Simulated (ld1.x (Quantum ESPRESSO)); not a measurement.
**A TM potential for cerium, from input to tests**

Aim: build the potential from the settings below, then test how well it stands in for the atom: other configurations, scattering, ghost states and the plane-wave cutoff that it needs.

The numbers are computed with ld1.x (Quantum ESPRESSO) 7.5 (PBE, fully relativistic, spin-unpolarised reference atom).

1 further run of the same task is left out (it didn't finish).

### 1 Starting point

The settings as typed:

```json
{"element": "cerium (Ce, Z = 58)", "type": "norm-conserving Troullier–Martins (Kleinman–Bylander form)", "frozen core": "[Kr] 4d10", "valence charge": "12", "reference configuration": "4f1 5s2 5p6 5d0 6s0 6p0 (charge +3)", "partial waves": "5s (bound): rc 1.86 bohr; 5p (bound): rc 2.80 bohr; 4f (bound): rc 1.35 bohr; 5d (bound, empty): rc 2.00 bohr", "local potential": "the d channel", "core correction": "not asked for"}
```

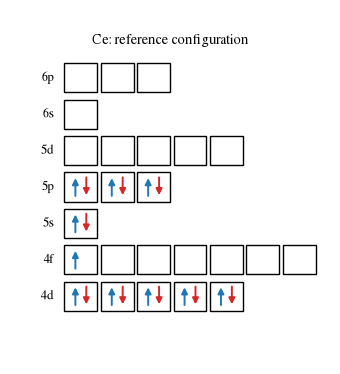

The outer shells as boxes. The arrows follow Hund's rule for the drawing; the calculation itself is spin-unpolarised.

The nodes and maxima of the atom's own shells, from an earlier all-electron run, set the scale for the radii.

All-electron outer shells of the reference configuration (PBE, scalar-relativistic, ld1.x):

```csv
shell,level (eV),outermost node (bohr),outermost maximum (bohr)
4p,-234.58,0.33,0.62
4d,-133.99,0.31,0.66
5s,-63.67,0.75,1.37
5p,-45.92,0.81,1.53
4f,-28.65,–,0.71
5d,-23.66,0.92,1.99
6s,-20.68,1.76,3.16
6p,-16.09,2.02,3.68
```

### 2 Generating the potential

Input file Ce.in:

```
 &input
   title='Ce', zed=58., rel=2, dft='PBE', iswitch=3,
   config='[Xe] 4f1 5d0 6s0 6p0', rel_dist='average',
   nld=7, rlderiv=3.05, eminld=-7.0, emaxld=5.0, deld=0.02
 /
 &inputp
   pseudotype=2, tm=.true., lloc=2,
   nlcc=.false.,
   file_pseudopw='Ce.UPF', file_wfcaegen='ae.wfc', file_wfcncgen='nc.wfc', file_beta='beta', file_chi='chi'
 /
4
5S  1  0   2.00   0.00  1.86  1.86  0.0
5P  2  1   6.00   0.00  2.80  2.80  0.0
4F  4  3   1.00   0.00  1.35  1.35  0.0
5D  3  2   0.00   0.00  2.00  2.00  0.0
 &test
   configts(1)='4f1 5s2 5p6 5d0 6s0 6p0'
 /
```

Command:

```console
$ ld1.x < Ce.in > Ce.out
```

Output in Ce.out (without the banner and most projector matrices):

```text
     Program LD1 v.7.5
     --------------------------- All-electron run ----------------------------

     Ce
     dirac relativistic calculation

     atomic number is 58.00
     dft =PBE   lsd =0 sic =0 latt =0  beta=0.20 tr2=1.0E-14
     Exchange-correlation= PBE
                           (   1   4   3   4   0   0   0)
     mesh =1255 r(mesh) = 100.94310 a.u. xmin = -7.00 dx = 0.01250
     1 Ry =  13.60569312 eV, c = 137.03599908

     n l j   nl                  e(Ry)          e(Ha)          e(eV)
     Spin orbit split results
     1 0 0.5 1S 1( 2.00)     -2959.0325     -1479.5162    -40259.6875
     2 0 0.5 2S 1( 2.00)      -475.0458      -237.5229     -6463.3272
     2 1 0.5 2P 1( 2.00)      -448.5836      -224.2918     -6103.2905
     2 1 1.5 2P 1( 4.00)      -415.7588      -207.8794     -5656.6867
     3 0 0.5 3S 1( 2.00)      -103.6544       -51.8272     -1410.2895
     3 1 0.5 3P 1( 2.00)       -92.4549       -46.2275     -1257.9132
     3 1 1.5 3P 1( 4.00)       -86.0038       -43.0019     -1170.1416
     4 0 0.5 4S 1( 2.00)       -22.3516       -11.1758      -304.1087
     4 1 0.5 4P 1( 2.00)       -18.1923        -9.0962      -247.5189
     4 1 1.5 4P 1( 4.00)       -16.8066        -8.4033      -228.6659
     3 2 1.5 3D 1( 4.00)       -66.4358       -33.2179      -903.9048
     3 2 2.5 3D 1( 6.00)       -65.0505       -32.5253      -885.0577
     5 0 0.5 5S 1( 2.00)        -4.6747        -2.3374       -63.6027
     5 1 0.5 5P 1( 2.00)        -3.5209        -1.7604       -47.9042
     5 1 1.5 5P 1( 4.00)        -3.3090        -1.6545       -45.0207
     4 2 1.5 4D 1( 4.00)        -9.9808        -4.9904      -135.7959
     4 2 2.5 4D 1( 6.00)        -9.7380        -4.8690      -132.4917
     4 3 2.5 4F 1( 0.43)        -2.1185        -1.0592       -28.8233
     4 3 3.5 4F 1( 0.57)        -2.0933        -1.0466       -28.4807
     5 2 1.5 5D 1( 0.00)        -1.7519        -0.8759       -23.8356
     5 2 2.5 5D 1( 0.00)        -1.7286        -0.8643       -23.5189
     6 0 0.5 6S 1( 0.00)        -1.5192        -0.7596       -20.6695
     6 1 0.5 6P 1( 0.00)        -1.2125        -0.6062       -16.4967
     6 1 1.5 6P 1( 0.00)        -1.1692        -0.5846       -15.9072
     Averaged results
     1 0     1S 1( 2.00)     -2959.0325     -1479.5162    -40259.6875
     2 0     2S 1( 2.00)      -475.0458      -237.5229     -6463.3272
     2 1     2P 1( 6.00)      -426.7004      -213.3502     -5805.5546
     3 0     3S 1( 2.00)      -103.6544       -51.8272     -1410.2895
     3 1     3P 1( 6.00)       -88.1542       -44.0771     -1199.3988
     4 0     4S 1( 2.00)       -22.3516       -11.1758      -304.1087
     4 1     4P 1( 6.00)       -17.2685        -8.6343      -234.9502
     3 2     3D 1(10.00)       -65.6046       -32.8023      -892.5966
     5 0     5S 1( 2.00)        -4.6747        -2.3374       -63.6027
     5 1     5P 1( 6.00)        -3.3796        -1.6898       -45.9819
     4 2     4D 1(10.00)        -9.8351        -4.9176      -133.8134
     4 3     4F 1( 1.00)        -2.1041        -1.0520       -28.6275
     5 2     5D 1( 0.00)        -1.7379        -0.8690       -23.6456
     6 0     6S 1( 0.00)        -1.5192        -0.7596       -20.6695
     6 1     6P 1( 0.00)        -1.1836        -0.5918       -16.1037

     final scf error:  4.1E-15 reached in  27 iterations

     Etot =  -17727.705659 Ry,   -8863.852829 Ha, -241197.722965 eV

     Ekin =   19021.206634 Ry,    9510.603317 Ha,  258796.700297 eV
     Encl =  -43086.898205 Ry,  -21543.449102 Ha, -586227.114594 eV
     Eh   =    6756.866818 Ry,    3378.433409 Ha,   91931.856399 eV
     Exc  =    -418.880906 Ry,    -209.440453 Ha,   -5699.165068 eV

     normalization and overlap integrals

     s(1S/1S) =  1.000000  <r> =   0.0246  <r2> =    0.0008  r(max) =   0.0158
     s(2S/2S) =  1.000000  <r> =   0.1047  <r2> =    0.0130  r(max) =   0.0887
     s(2P/2P) =  1.000000  <r> =   0.0879  <r2> =    0.0095  r(max) =   0.0682
     s(2P/2P) =  1.000000  <r> =   0.0942  <r2> =    0.0108  r(max) =   0.0735
     s(3S/3S) =  1.000000  <r> =   0.2783  <r2> =    0.0886  r(max) =   0.2534
     s(3P/3P) =  1.000000  <r> =   0.2681  <r2> =    0.0835  r(max) =   0.2410
     s(3P/3P) =  1.000000  <r> =   0.2802  <r2> =    0.0911  r(max) =   0.2534
     s(4S/4S) =  1.000000  <r> =   0.6372  <r2> =    0.4582  r(max) =   0.5928
     s(4P/4P) =  1.000000  <r> =   0.6560  <r2> =    0.4895  r(max) =   0.6002
     s(4P/4P) =  1.000000  <r> =   0.6832  <r2> =    0.5307  r(max) =   0.6232
     s(3D/3D) =  1.000000  <r> =   0.2513  <r2> =    0.0746  r(max) =   0.2049
     s(3D/3D) =  1.000000  <r> =   0.2551  <r2> =    0.0767  r(max) =   0.2074
     s(5S/5S) =  1.000000  <r> =   1.5032  <r2> =    2.5314  r(max) =   1.3697
     s(5P/5P) =  1.000000  <r> =   1.6670  <r2> =    3.1295  r(max) =   1.4949
     s(5P/5P) =  1.000000  <r> =   1.7383  <r2> =    3.4013  r(max) =   1.5520
     s(4D/4D) =  1.000000  <r> =   0.7385  <r2> =    0.6325  r(max) =   0.6470
     s(4D/4D) =  1.000000  <r> =   0.7482  <r2> =    0.6490  r(max) =   0.6551
     s(4F/4F) =  1.000000  <r> =   1.0554  <r2> =    1.4286  r(max) =   0.7061
     s(4F/4F) =  1.000000  <r> =   1.0646  <r2> =    1.4544  r(max) =   0.7061
     s(5D/5D) =  1.000000  <r> =   2.3252  <r2> =    6.1640  r(max) =   1.9928
     s(5D/5D) =  1.000000  <r> =   2.3534  <r2> =    6.3118  r(max) =   2.0179
     s(6S/6S) =  1.000000  <r> =   3.3742  <r2> =   12.6442  r(max) =   3.1647
     s(6P/6P) =  1.000000  <r> =   3.8292  <r2> =   16.3220  r(max) =   3.5861
     s(6P/6P) =  1.000000  <r> =   3.9487  <r2> =   17.3579  r(max) =   3.7231

     ------------------------ End of All-electron run ------------------------

     --------------------- Generating NC pseudopotential ---------------------

      Generating local pot.: lloc=2, j= 1.50, matching radius rcloc =   2.0000

      Generating local pot.: lloc=2, j= 2.50, matching radius rcloc =   2.0000

     Fully relativistic calculation: |psi|^2

     Wfc 5S LC norm =  0.99978581 SC norm =  0.00021412 missing  0.00000006

     Wfc 5P LC norm =  0.99982535 SC norm =  0.00017456 missing  0.00000009

     Wfc 5P LC norm =  0.99983819 SC norm =  0.00016146 missing  0.00000035

     Wfc 4F LC norm =  0.99964843 SC norm =  0.00035156 missing  0.00000000

     Wfc 4F LC norm =  0.99965313 SC norm =  0.00034671 missing  0.00000016

      Wfc   5S  rcut= 1.849  Using Troullier-Martins method

      Wfc   5P  rcut= 2.828  Using Troullier-Martins method

      Wfc   5P  rcut= 2.828  Using Troullier-Martins method

      Wfc   4F  rcut= 1.336  Using Troullier-Martins method

      Wfc   4F  rcut= 1.336  Using Troullier-Martins method

     ------------------- End of pseudopotential generation -------------------

     [... the all-electron block is printed once more ...]


     Computing logarithmic derivative in   3.06739

       Warning: n=2, l=0 expected 1 nodes, found 2
       Setting wfc to zero for this iteration
       (This warning will only be printed once per wavefunction)

     Computing logarithmic derivative in   3.06739
     Computing the partial wave expansion
     R is outside the sphere for l=    0 j= 0.50
     R is outside the sphere for l=    1 j= 0.50
     R is outside the sphere for l=    1 j= 1.50
       no projector for channel:   2
       no projector for channel:   2
     R is outside the sphere for l=    3 j= 2.50
     R is outside the sphere for l=    3 j= 3.50

     ---------------------- Testing the pseudopotential ----------------------

     Ce
     dirac relativistic calculation

     atomic number is 58.00   valence charge is 12.00
     dft =PBE   lsd =0 sic =0 latt =0  beta=0.20 tr2=1.0E-14
     mesh =1255 r(mesh) = 100.94310 xmin = -7.00 dx = 0.01250

     n l  j  nl             e AE (Ry)       e PS (Ry)    De AE-PS (Ry)
     4 3 2.5 4F   1( 0.43)       -2.11847       -2.11840       -0.00007
     4 3 3.5 4F   1( 0.57)       -2.09329       -2.09331        0.00001
     1 0 0.5 5S   1( 2.00)       -4.67472       -4.67473        0.00001
     2 1 0.5 5P   1( 2.00)       -3.52090       -3.52089       -0.00000
     2 1 1.5 5P   1( 4.00)       -3.30896       -3.30896        0.00000
     3 2 1.5 5D   1( 0.00)       -1.75189       -1.73778       -0.01411  !
     3 2 2.5 5D   1( 0.00)       -1.72860       -1.73778        0.00917  !
     2 0 0.5 6S   1( 0.00)       -1.51918       -1.51918        0.00000
     3 1 0.5 6P   1( 0.00)       -1.21249       -1.23837        0.02588  !
     3 1 1.5 6P   1( 0.00)       -1.16916       -1.22261        0.05345  !

     eps = 5.0E-16  iter = 13

     Etot =  -17727.705659 Ry,   -8863.852829 Ha, -241197.722965 eV
     Etotps =   -74.950876 Ry,     -37.475438 Ha,   -1019.758621 eV

     Ekin =      35.299303 Ry,      17.649651 Ha,     480.271480 eV
     Encl =    -129.278915 Ry,     -64.639457 Ha,   -1758.929240 eV
     Ehrt =      45.741263 Ry,      22.870631 Ha,     622.341584 eV
     Ecxc =      -8.467479 Ry,      -4.233740 Ha,    -115.205926 eV
     Epseu=     -18.245048 Ry,      -9.122524 Ha,    -248.236518 eV

     ---------------------- End of pseudopotential test ----------------------
```

Run time: 4 s. Hardware: 1 thread, shared host. (Generation and the later configuration tests together.)

(Part 1 of 2 ends here.)
